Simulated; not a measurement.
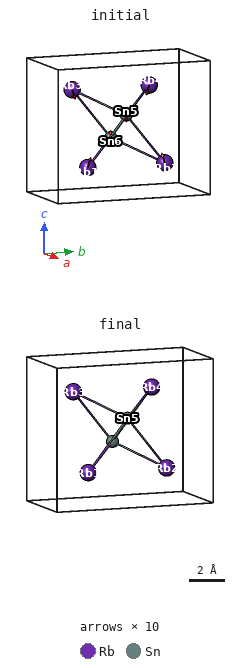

The structure of crystalline Rb2Sn (built on the random type) before (top) and after (bottom) a relaxation, at one scale. The red arrows give the displacements (the part carried along by the change of the cell is left out), magnified 10 times.

A ball-and-stick model of the cell of the calculation, seen slightly off an axis.

Case: random cell with space group Pmma (No. 51).

Theory: DFT PBE, scalar-relativistic, plane waves, PAW.

Input file:
```yaml
crystal:
  lattice:
    - [4.9514571294, 0.0, 0.0]
    - [0.0, 9.5995050324, 0.0]
    - [0.0, 0.0, 7.9451354063]
  atoms:
    - { symbol: Rb, position: [0.75, 0.2467482192, 0.2316491094] }
    - { symbol: Rb, position: [0.75, 0.7532517808, 0.2316491094] }
    - { symbol: Rb, position: [0.25, 0.2467482192, 0.7683508906] }
    - { symbol: Rb, position: [0.25, 0.7532517808, 0.7683508906] }
    - { symbol: Sn, position: [0.75, 0.5, 0.6061135145] }
    - { symbol: Sn, position: [0.25, 0.5, 0.3938864855] }
basis:
  ecutwfc: 420
kpoints:
  mp_grid: { grid: [8, 4, 6] }
hamiltonian:
  xc: pbe
scf:
  occupations: { method: gaussian, width: 0.1 }
output:
  forces: true
  stress: true
  eigenvalues: true
relax:
  adjacent_minimum: "off"
  f_tol: 0.01
  max_steps: 80
  cell: { stress_tol: 0.05 }
```

Run as
```bash
dft run input.yaml --threads 1 --pin off --max-ram 2560MiB --backend cpu --events-out ev --progress --plain --runs-dir out
```

Summarise the run.

The run was cut off at its time limit before the relaxation converged, so the last structure is only a point on the way. The largest moves relative to the cell, 0.067 Å, are those of Rb1, Rb2, Rb3 and Rb4. Rb3 goes along [0 1 −3]. Largest moves by element: Rb 0.067 Å, Sn 0.046 Å. Cell: a 4.951 → 4.777 Å (−3.5 %), b 9.600 → 9.855 Å (+2.7 %), c 7.945 → 8.551 Å (+7.6 %). Volume +6.6 %. Some distances before and after: Rb1–Sn5 3.842 → 3.961 Å, Sn5–Sn6 2.995 → 2.945 Å. Bond angles that change, for instance: Sn6–Rb2–Sn6 84.0° → 80.4°. The space group stays Pmma (No. 51). After 3 geometry steps the energy has fallen by 47.0 meV per cell of the calculation. Largest force component: 0.073 eV/Å at the start, 0.024 eV/Å at the end. Pressure: 0.11 GPa at the start and 0.02 GPa at the end.

The PBE cell relaxation behind this (6 atoms in its input) was stopped at its time limit after 7.5 min of wall time on one thread of Intel Xeon Platinum 8259CL (Skylake/Cascade Lake), with a peak memory of 0.99 GiB. The host was shared, and the program was a development build.
